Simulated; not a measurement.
C2HFO (SMILES F[C]1[CH+]O1) (charge +1, doublet)

Input file:

```
crystal:
  periodic: [false, false, false]
  atoms:
    - {symbol: C, position_ang: [0.069858, 0.480095, 0.967719]}
    - {symbol: C, position_ang: [-0.355955, 0.249274, -0.260476]}
    - {symbol: F, position_ang: [-1.141232, -0.122706, -1.155546]}
    - {symbol: O, position_ang: [0.866587, 0.773440, -0.270611]}
    - {symbol: H, position_ang: [0.279571, 0.611406, 2.023533]}
basis:
  gaussian:
    orbitals: def2-TZVPD
total_charge: 1
magnetization:
  spin_polarized: true
  initial_magnetization: 1
hamiltonian:
  xc: pbe0
output: {forces: true, orbitals: {seedname: orbitals}}
```

Launched as:

```sh
dft run input.yaml --threads 1 --pin off --max-ram 2610MiB --events-out events.jsonl --progress --plain --runs-dir runs
```

Geometry: B3LYP/6-31G*.

Theory: isolated molecule in a Gaussian basis; Kohn-Sham density functional theory, functional PBE0.

Predict the electron density, electron localisation function and spin density between the atoms.

C–F (1.25 Å): the density is about 3 e/Å³ at the midpoint; the ELF peaks at about 0.85 between the atoms, as expected for a polar covalent bond.
C–C (1.32 Å): ρ at the midpoint is about 2.3 e/Å³; the ELF peaks at about 0.90 between the atoms; a multiple bond.
C–O (1.33 Å): ρ is about 2.5 e/Å³ halfway, with its minimum of 2.2 e/Å³ about 0.5 Å from C; the ELF peaks at about 0.80 between the atoms; a polar covalent bond.
C–H (1.08 Å): the density is about 2.2 e/Å³ at the midpoint; the ELF climbs to about 1 towards the hydrogen, as it does in any bond to H; a covalent bond by its length.
The unpaired spin (1 electron) lies mostly on C1 (about 0.5), O4 (about 0.4) and C2 (about 0.1), in electrons by Hirshfeld's partition.

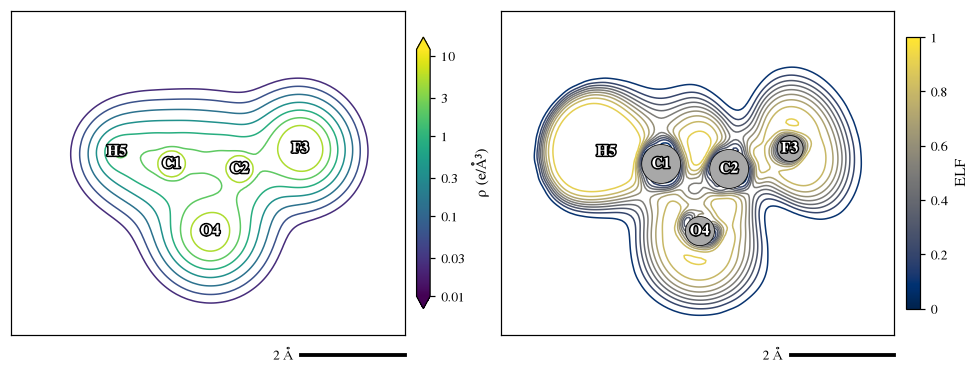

Computed electron density and electron localisation function on the molecular plane, in this order. Grey discs cover the atomic cores in the ELF map. 

The run behind this (5 atoms in its input) needed 8.1 s (wall time) on one thread of AMD EPYC 7R43 (Zen 3). The host was shared, so the time is rough. The program was a development build.
